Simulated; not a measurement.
**Run report: YSb, single-point calculation**

YSb (Fm-3m, 2 atoms in the cell), computed with DFT, r2SCAN, plane waves, PAW, no spin polarisation.

The structure was built on a prototype by a generator. The geometry comes from this level: r2SCAN. It belongs to a series of runs on one base structure; here: drawn settings. Figures and captions count atoms from 1; the log counts them from 0 in places.

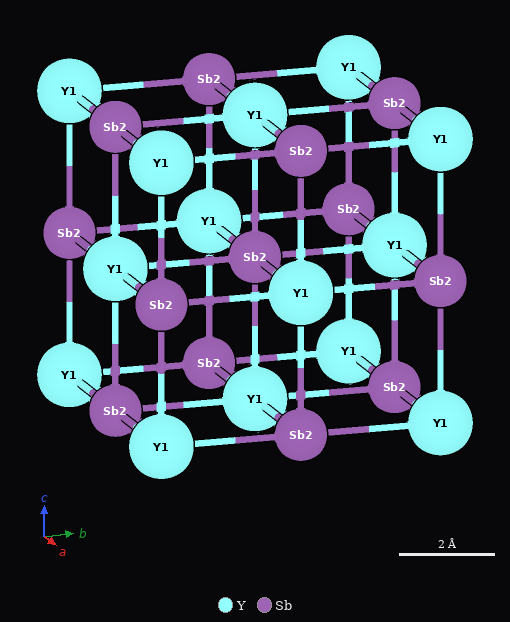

Fig. 1: The structure as given in the input (ball-and-stick view of the cell 4 times as large as that of the calculation, set on its symmetry axes, seen slightly off an axis; atoms are numbered from 1 in the order of the input). An atom can appear more than once, as a periodic image.

Summary:

| quantity | value |
| --- | --- |
| outcome | converged |
| space group (tolerance 0.01 Å) | Fm-3m (225) |
| electrons treated | 26 |
| free energy | −10361.6403 eV |
| Fermi energy | 9.980 eV |
| band gap | none (metallic) |
| hardware | 4 threads of Arm Neoverse V1, 24 GiB of memory available, shared host |
| wall time | 12 s (CPU time 44 s) |
| peak memory | 0.84 GiB |

Remarks:

Settings chosen away from the usual ones: drawn settings. The program warns: the optical spectrum is taken on partly filled bands.

Input:
```yaml
crystal:
  lattice:
    - [0.0, 3.1049348275, 3.1049348275]
    - [3.1049348275, 0.0, 3.1049348275]
    - [3.1049348275, 3.1049348275, 0.0]
  atoms:
    - { symbol: "Y", position: [0.0, 0.0, 0.0] }
    - { symbol: Sb, position: [0.5, 0.5, 0.5] }
kpoints:
  mp_grid: { grid: [4, 4, 4] }
hamiltonian:
  xc: r2scan
scf:
  occupations: { method: fermi_dirac, width: 0.02 }
output:
  optics:
    e_range: [0.5, 15]
    de: 0.1
    sigma: 0.4
    scissors: 0
    scheme: gaussian
    drude_damping: 0.02
    bands: auto
```

Command:
```bash
dft run input.yaml --threads 4 --pin off --max-ram 3686MiB --backend cpu --events-out ev --progress --plain --runs-dir out
```

Output:
```
Engine: dft, aarch64-unknown-linux-gnu
Pseudopotentials: kind: paw
Pseudopotential: Y, paw, valence charge 11, recommended cutoff 500 eV (meta_gga), Y.paw
Pseudopotential: Sb, paw, valence charge 15, recommended cutoff 500 eV (meta_gga), Sb.paw
Functional definition: r2SCAN
  parameter k0 = 0.174
  parameter k1 = 0.065
  parameter a1 = 4.9479
  exchange = r2scan_x(k0 = k0, k1 = k1, a1 = a1)
  correlation = r2scan_c
Crystal: 2 atoms, lattice volume = 59.867 Å³
Basis set: ecut = 500 eV, 1471 PW (Γ), exchange–correlation on 144×144×144 points (64 copies of the dense FFT grid, shifted against one another)
Bands: 17, of which v1, the nominal top of the filled ones, is band 13 counted from 1 (12 counted from 0)
Symmetry: 48 space group operations
Space group: Fm-3m (ITA 225), of the structure as read, at distance tolerance 3.9e-5 Å
k-points: 8 of 64
Non-local potential: Y, projectors of the file, l = 0: 3, l = 1: 2, l = 2: 2, l = 3: 1
Non-local potential: Sb, projectors of the file, l = 0: 2, l = 1: 2, l = 2: 2, l = 3: 2
PAW form: soft (Blöchl's): semilocal exchange-correlation on the pseudo side does not see the compensation charge
PAW frozen core: Y, regenerated for the run's functional (the file was generated under x = pbe(κ = 0.804, μ = 0.2195149727645171), c = pbe(β = 0.06672455060314922))
PAW frozen core: Sb, regenerated for the run's functional (the file was generated under x = pbe(κ = 0.804, μ = 0.2195149727645171), c = pbe(β = 0.06672455060314922))
PAW one-centre angular grid: Y, 590 points (default); XC on 160 Gauss nodes
PAW one-centre angular grid: Sb, 590 points (default); XC on 160 Gauss nodes
Initial density: superposition of atomic densities (neutral atoms: chi_scale 0, normalization atom), corrected by the library's trained network
Initial wavefunctions: pseudopotential atomic-orbital guess
Functional: x = r2scan, c = r2scan; τ floored in thin density (d = 2e-4 eV/Å³)
SCF iter   1: F=—  HF=-10361.615794 eV  |F-HF|=—  |Δ(HF+E_count)|=         —  Δρ=6.39e-3  dr2=4.33e-2  dr2_τ=6.88e-3  ethr=1.77e-3  ⟨swp⟩=6.0  Hψ=714  notcnv=0
preconditioner: auto → none  [insulator: Δε(μ)=0.658 eV  Ē_g=6.999 eV  σ=0.020 eV  W_gap=1.00  n_scr=14 (ndim 8)  ℏωp=13.6 eV  f_vac=0.000  D(μ)=0.00/eV (n_scr^D=0)  ε∞_Penn≈4.8]
SCF iter   2: F=—  HF=-10361.639376 eV  |F-HF|=—  |Δ(HF+E_count)|=   2.36e-2  Δρ=2.45e-3  dr2=1.81e-3  dr2_τ=1.11e-3  ethr=1.67e-4  ⟨swp⟩=3.1  Hψ=309  notcnv=0
SCF iter   3: F=—  HF=-10361.639929 eV  |F-HF|=—  |Δ(HF+E_count)|=   5.54e-4  Δρ=1.39e-3  dr2=5.04e-4  dr2_τ=2.69e-5  ethr=6.94e-6  ⟨swp⟩=2.0  Hψ=262  notcnv=0
SCF iter   4: F=—  HF=-10361.640240 eV  |F-HF|=—  |Δ(HF+E_count)|=   3.11e-4  Δρ=3.98e-4  dr2=5.38e-5  dr2_τ=2.45e-6  ethr=1.94e-6  ⟨swp⟩=2.0  Hψ=170  notcnv=0
SCF iter   5: F=—  HF=-10361.640253 eV  |F-HF|=—  |Δ(HF+E_count)|=   1.27e-5  Δρ=5.46e-5  dr2=1.33e-6  dr2_τ=9.75e-8  ethr=2.07e-7  ⟨swp⟩=2.0  Hψ=225  notcnv=0
SCF iter   6: F=—  HF=-10361.640255 eV  |F-HF|=—  |Δ(HF+E_count)|=   2.34e-6  Δρ=1.66e-5  dr2=1.42e-7  dr2_τ=3.54e-9  ethr=5.12e-9  ⟨swp⟩=2.5  Hψ=218  notcnv=0
SCF iter   7: F=—  HF=-10361.640255 eV  |F-HF|=—  |Δ(HF+E_count)|=   4.27e-8  Δρ=1.07e-6  dr2=6.32e-10  dr2_τ=1.66e-11  ethr=5.45e-10  ⟨swp⟩=2.0  Hψ=226  notcnv=0
SCF iter   8: F=—  HF=-10361.640255 eV  |F-HF|=—  |Δ(HF+E_count)|=   2.22e-9  Δρ=1.63e-7  dr2=1.89e-11  dr2_τ=7.61e-13  ethr=2.43e-12  ⟨swp⟩=2.0  Hψ=196  notcnv=0
SCF iter   9: F=-10361.640255 eV  HF=-10361.640255 eV  |F-HF|=0.00e0  |Δ(HF+E_count)|=  2.55e-11  Δρ=2.55e-8  dr2=2.53e-13  dr2_τ=1.03e-14  ethr=1.00e-12  ⟨swp⟩=2.9  Hψ=298  notcnv=0
SCF 1 converged in 9 iterations: F = -10361.640255 eV  dr2 = 2.53e-13
  greatest PAW one-centre occupation: 0.996 electrons in one spin orbital (limit 2), on the Y atom at site 0 (counted from 0), in its partial waves of l = 0
```

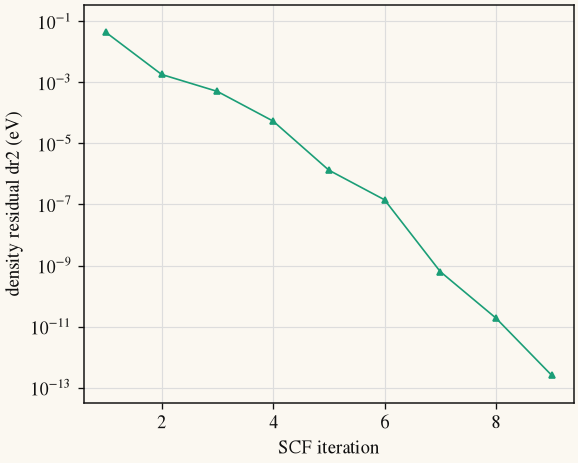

Fig. 2: Convergence of the self-consistent field: density residual dr2 against the SCF iteration. The residual falls at every step.

```
NSCF: frozen V_eff on 8 k-points
Optics k sum: 0 of 8 k-points
Optics k sum: 1 of 8 k-points
Optics k sum: 2 of 8 k-points
Optics k sum: 3 of 8 k-points
Optics k sum: 4 of 8 k-points
Optics k sum: 5 of 8 k-points
Optics k sum: 6 of 8 k-points
Optics k sum: 7 of 8 k-points
Optics k sum: 8 of 8 k-points
Optics k sum: 0 of 8 k-points
Optics k sum: 1 of 8 k-points
Optics k sum: 2 of 8 k-points
Optics k sum: 3 of 8 k-points
Optics k sum: 4 of 8 k-points
Optics k sum: 5 of 8 k-points
Optics k sum: 6 of 8 k-points
Optics k sum: 7 of 8 k-points
Optics k sum: 8 of 8 k-points
Optics k sum: 0 of 8 k-points
Optics k sum: 1 of 8 k-points
Optics k sum: 2 of 8 k-points
Optics k sum: 3 of 8 k-points
Optics k sum: 4 of 8 k-points
Optics k sum: 5 of 8 k-points
Optics k sum: 6 of 8 k-points
Optics k sum: 7 of 8 k-points
Optics k sum: 8 of 8 k-points
Optics k sum: 0 of 8 k-points
Optics k sum: 1 of 8 k-points
Optics k sum: 2 of 8 k-points
Optics k sum: 3 of 8 k-points
Optics k sum: 4 of 8 k-points
Optics k sum: 5 of 8 k-points
Optics k sum: 6 of 8 k-points
Optics k sum: 7 of 8 k-points
Optics k sum: 8 of 8 k-points
Optics k sum: 0 of 8 k-points
Optics k sum: 1 of 8 k-points
Optics k sum: 2 of 8 k-points
Optics k sum: 3 of 8 k-points
Optics k sum: 4 of 8 k-points
Optics k sum: 5 of 8 k-points
Optics k sum: 6 of 8 k-points
Optics k sum: 7 of 8 k-points
Optics k sum: 8 of 8 k-points
output.optics: what the bands over the 65 summed would add to eps1, eps2 and the energy-loss function is held between a lower and an upper bound (5 Lanczos steps). eps1, eps2 and their loss function (loss_summed_bands) are given on every row as the summed bands alone make them. Along an axis, on a row where the two bounds hold the loss function to about 1 % of the greater of itself and 0.5 % of |1/eps|, its cell (loss_completed) is given, with the completed eps1 and eps2 that it is formed of (a cell that is left empty reads nan in the table and null in the record). The two bounds hold it so along every axis on all 146 rows up to 15.000 eV. The run works to bound the rows up to 31.812 eV and no higher ones: a peak of the loss function over that energy may be left empty with no warning. To have the run work for it, set output.optics.bands.spectra_wanted_up_to to a higher energy. perfect_screening_sum, loss_f_sum_n_eff and, beside carriers, perfect_screening_limit are those of loss_summed_bands: over the bounded function the two sums would run over rows that are not all bounded, and lack what the bands left out lay past the top of the energy grid. Bounded is said of the bands left out alone, which are those that the basis at basis.ecutwfc holds: it says nothing of that cutoff, of the k-point mesh, of what the sum inside its cells errs by (eps2_relative_error), of the factors of all_electron_strengths, nor of how far the SCF is converged. The bands left out are taken at the k-points, and what their mean over the points' cells stands off that by is in neither bound: the run's estimate of it, which the test of a row counts in, is 0.24 % of |eps| at the most among the values given; where the mean stood off by over 0.5 % the points' spread read 0.1 to 3 times that
SCF converged after 9 iterations
Free energy (F): -10361.640255 eV
Harris-Foulkes:  -10361.640255 eV  (|F-HF|=0.00e0)
Internal energy: -10361.640255 eV  (E = F + TS)
E sigma→0 (E₀):  -10361.640255 eV
Entropy (-TS):   -0.000000 eV (-0.000 meV/atom)
Fermi energy:    9.980174 eV
--- Per-component energies (eV) ---
  E_band       = -292.501839
  E_kinetic    = 512.016289
  E_local      = -2227.921312  (includes V_loc(G=0)·N_el)
  E_nonlocal   = 413.539016
  E_hartree    = 938.320642
  E_xc         = -296.471902
  E_vxc        = -325.944132  (∫ρ·V_xc dr)
  E_paw        = -7445.281375  (= ΣΔE_a)
  E_vpaw       = -559.694557  (= ΣTr[D̂ρ^β])
  E_aug_tail   = 0.000003  (compensation charges beyond the density's cutoff)
  E_vtau       = 18.861558  (kinetic-family band-sum trace: ∫τ·v_τ [+ j·A + Jᵃ·Aᵃ] dr)
  E_ewald      = -2256.193699
  E_core_change = 0.352084  (= ΣΔE_core)
  E_smearing   = -0.000000  (= −TS)
  E_closure    = 0.000000  (closes the sum)
  Σ components = -10361.640255   (vs F -10361.640255, Δ=0.00e0)
--- Band table (eV; the first three rows and the last of 8) ---
  k-point 0: bands = ["-34.6281", "-18.7830", "-18.7830", "-18.7461", "-18.7461", "-18.7461", "-13.9166", "-13.9166", "-13.9166", "-0.3682", "10.5055", "10.5055", "10.5055", "11.2133", "11.2133", "11.2133", "11.7062"]
  k-point 1: bands = ["-34.6257", "-18.7871", "-18.7871", "-18.7458", "-18.7445", "-18.7445", "-13.9663", "-13.9112", "-13.9112", "0.2508", "7.4958", "8.7505", "8.7505", "11.9698", "11.9698", "12.0134", "14.3905"]
  k-point 2: bands = ["-34.6232", "-18.7914", "-18.7914", "-18.7455", "-18.7427", "-18.7427", "-14.0150", "-13.9058", "-13.9058", "1.1227", "5.5670", "7.9781", "7.9781", "13.0801", "13.0801", "13.3877", "13.6329"]
  k-point 7: bands = ["-34.6220", "-18.7870", "-18.7804", "-18.7442", "-18.7442", "-18.7398", "-13.9720", "-13.9720", "-13.9400", "1.0432", "7.3459", "7.3459", "7.5281", "12.4690", "12.4690", "12.9126", "13.7672"]
```
